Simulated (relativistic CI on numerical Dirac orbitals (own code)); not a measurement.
```
atom Os  Z=76  charge=5  electrons=71
nucleus A=192  rms_radius_fm=5.4126
hamiltonian dirac-coulomb  breit=on  qed=on  c_scale=1
orbitals kli  potential=per-configuration
slater_scale 1
correlation none
mixing on
configurations
  [Xe] 4f14 5d3
  [He] 2s2 2p5 3s2 3p6 3d10 4s2 4p6 4d10 4f14 5s2 5p6 5d4
end
absorption L2,3 T=10 lorentz=5 gauss=1
crystal_field D3d 10Dq=48800 Dsigma=-170 Dtau=-400
```

Multiplet model: relativistic Dirac–Coulomb–Breit theory, one configuration a step, Slater integrals scaled by 1, 10 K, Voigt broadening (Lorentzian 5 eV, Gaussian 1 eV full widths), computed with a radial Dirac CI code.

The L₂,₃ X-ray absorption spectrum that results, with the strongest transitions as sticks:

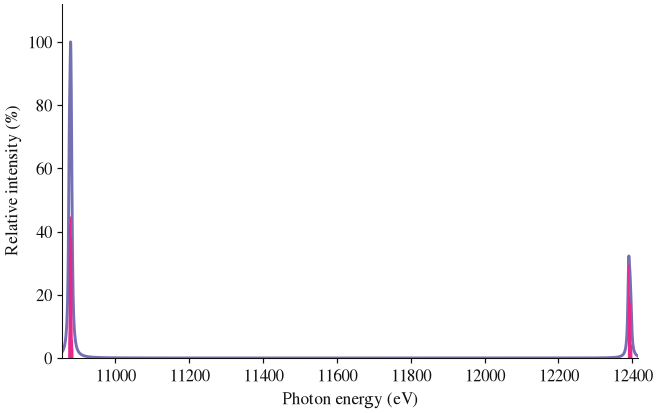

The main maxima lie at 10878.7 eV (100) and 12390.6 eV (32), heights in % of the largest; the centroid is at 11257.2 eV. The lower edge holds 0.75 of the intensity (branching ratio, edges parted at 11640 eV), and the core spin-orbit splitting of the orbitals is 1550 eV. The ground state has S = 1.47.

Note: free-ion energies, so absolute edge positions are off by a few eV from solids.
